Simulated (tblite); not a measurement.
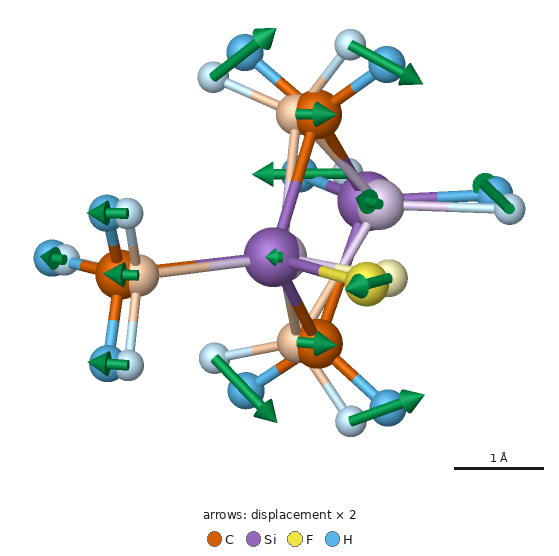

A relaxation of C₃H₉FSi₂. The starting structure is drawn faded, the final one solid; green arrows show the displacements, magnified 2 times. The two geometries are superimposed by the best rigid fit.

A ball-and-stick model, seen from a free direction.

All numbers below come from GFN2-xTB geometry optimisation, gas phase in tblite 0.8.0. 

> Atoms of which element are displaced furthest, and by how much?

Hydrogen: up to 0.71 Å, against 0.36 Å for fluorine.

> What happened in the run?

After 73 geometry steps the energy has fallen by 0.329 eV. An H atom moves most after the best rigid fit: 0.71 Å. Largest moves by element: H 0.71 Å, F 0.36 Å, C 0.24 Å, Si 0.22 Å. Among the contacts that change: C–Si 1.827 → 1.889 Å, F–Si 1.584 → 1.630 Å, C–Si 1.871 → 1.910 Å, C–Si 1.895 → 1.921 Å. Bond angles that change, for instance: C–Si–C 114.5° → 120.3°, C–Si–F 112.3° → 106.4°, Si–C–Si 85.9° → 91.5°. Among other motions, torsion angles change about C–Si by about 25°, C–Si by about 25°.

Time and hardware: the GFN2-xTB geometry optimisation behind this (15 atoms in its input) took 2 s (wall time) on one thread of Intel Xeon at 2.5 GHz, with a peak memory of 0.18 GiB. The host was shared with other jobs.
